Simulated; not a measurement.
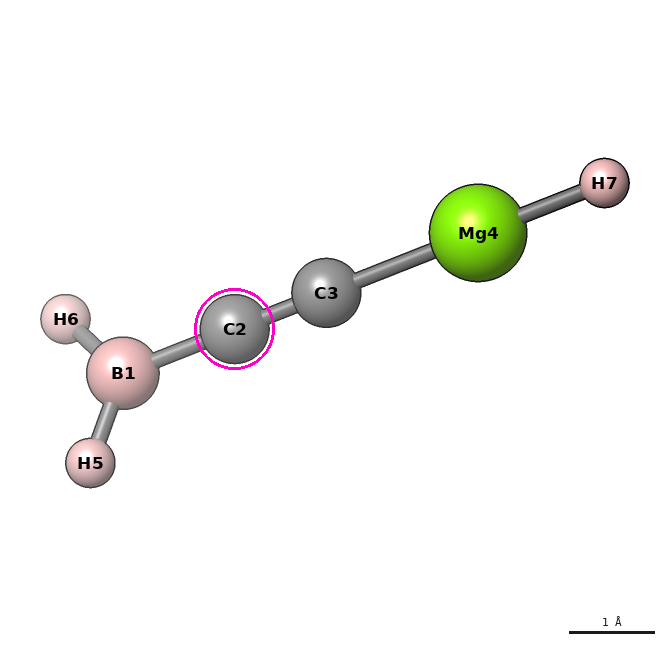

Orthographic view. Depth is shown by fading: the farther an atom, the more it takes the colour of the background. The geometry was computed by an optimisation with PBE0-D4/def2-TZVP. No frequency run is at hand to confirm it as a minimum.

Question: Name the neighbours of the circled atom.

Answer: The circled atom is C2; it is bonded to B1, C3.

Question: Which atom is farthest from the viewer?

Answer: H6, 1.4 Å behind the mean position.

Question: Which atom is nearest the viewer?

Answer: H7, 1.3 Å in front of the mean position.

Question: What is the shortest path along bonds from the circled atom to H7?

Answer: C2–C3–Mg4–H7, 3 bonds; through space the two are 4.95 Å apart.

The PBE0-D4/def2-TZVP run behind this (7 atoms in its input) took 34 s of wall time on 2 threads of Intel Xeon at 2.5 GHz. The host was shared, so the time is rough. The program was a development build.
